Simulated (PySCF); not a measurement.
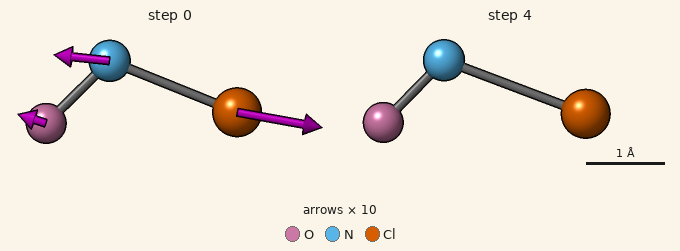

The structure of NOCl before (left) and after (right) a relaxation, at one scale. The purple arrows give the displacements, magnified 10 times.

A ball-and-stick model, seen face on.

The start comes from GFN2-xTB. Its atoms were then displaced at random by about 0.01 Å.

All numbers below come from PBE0-D3(BJ)/def2-SVP geometry optimisation, gas phase (PySCF). 

Summarise the run.

The Cl atom moves most after the best rigid fit: 0.11 Å. Largest moves by element: Cl 0.11 Å, N 0.07 Å, O 0.04 Å. Some distances before and after: Cl–N 1.778 → 1.961 Å, N–O 1.159 → 1.130 Å. The energy falls by 15.1 kJ/mol in 4 geometry steps. The run took 2.2 s on 1 thread of Arm Neoverse V2, on a shared host.
